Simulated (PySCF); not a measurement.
**CH9BO2Si2 (SMILES OB(O)C([SiH3])[SiH3]): density, localisation and related maps**

Input file:

```
{"job": {"kind": "nmr", "xc": "PBE0", "basis": "pcSseg-1", "pop": false}, "charge": 0, "multiplicity": 1}
O      1.687779    -1.953015    -0.301972
B      1.191937    -0.731122    -0.000129
O      2.067958     0.159244     0.574592
C     -0.335738    -0.348095    -0.180163
Si    -0.540252     1.133036    -1.351221
Si    -1.082538    -0.009634     1.540350
H      1.068852    -2.616227    -0.603981
H      2.508952     0.799383     0.029108
H     -0.893236    -1.184463    -0.616092
H     -1.962184     1.444551    -1.522436
H      0.025390     0.796815    -2.667957
H      0.162465     2.314046    -0.841684
H     -0.429666     1.123157     2.191586
H     -2.512869     0.282008     1.372423
H     -0.956849    -1.209684     2.377578
```

Run with:

```sh
OMP_NUM_THREADS=1 python ens_run.py task.json out
```

Geometry: GFN2-xTB.

All numbers below come from PBE0/pcSseg-1, SCF density, gas phase, non-relativistic in PySCF 2.14.0.

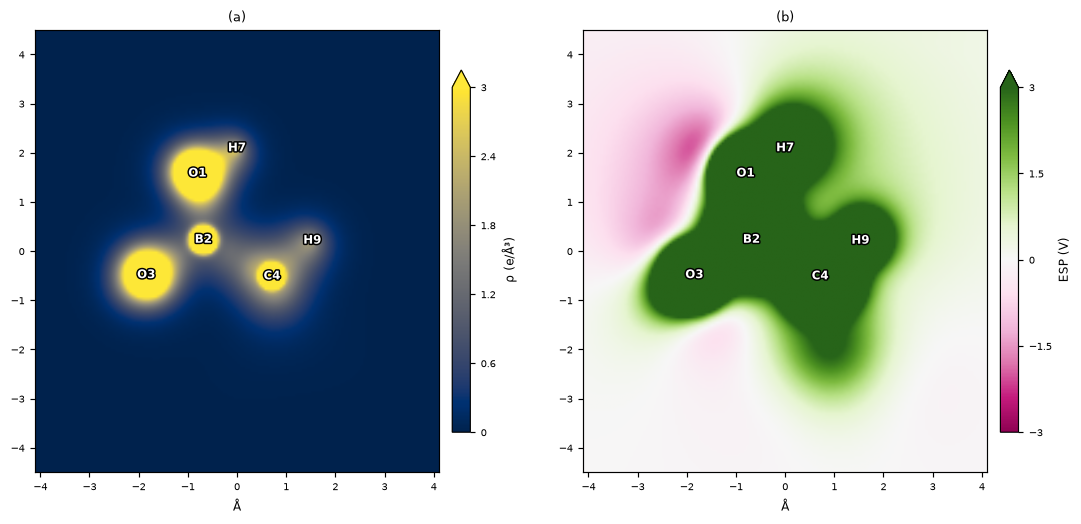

Figure 1. (a) electron density; (b) molecular electrostatic potential on the plane of atoms B2, O1 and H7.

> What do the fields say about this system?

- The section cuts through O, B, C and H sites.
- B–O (1.35 Å): ρ is about 2.2 e/Å³ halfway.
- C–B (1.59 Å): ρ is about 1.3 e/Å³ halfway.
- O–H (0.96 Å): ρ at the midpoint is about 3.8 e/Å³.
- C–H (1.10 Å): ρ is about 1.9 e/Å³ halfway.
- In this plane, outside the dense part of the molecule, the potential is most negative (−2.0 V) near O1.

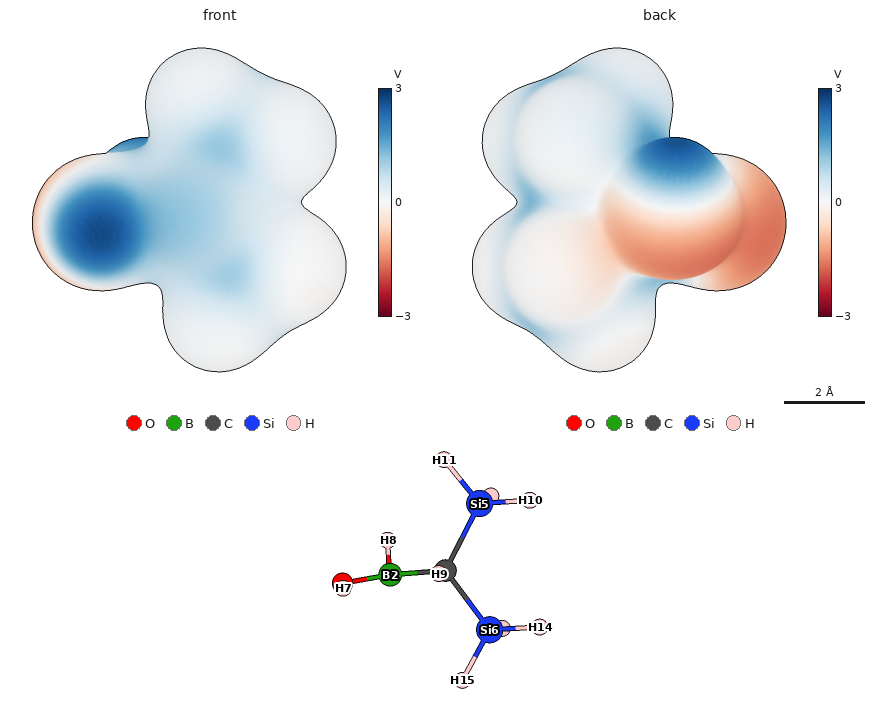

Figure 2. The molecular electrostatic potential painted on the density surface at 0.002 e/bohr³, seen from the front and from behind; the colour scale runs from red (negative) to blue (positive). The bare structure is drawn below in the same view.

> Which sites attract a positive test charge, and which a negative one?

A positive charge is drawn to the negative regions and a negative charge to the positive ones. The most negative region (about −1.6 V, or −37 kcal/mol for a unit charge) lies over O1 and O3, the most positive (about +2.6 V, or +60 kcal/mol for a unit charge) over H7 and H8.

> What dipole moment does the calculation give?

Its dipole moment is 1.91 D.

Time and hardware: the PBE0/pcSseg-1 NMR shielding run behind this (15 atoms in its input) took 20 s on one thread of Arm Neoverse V2, with a peak memory of 0.83 GiB. The host was shared with other jobs.
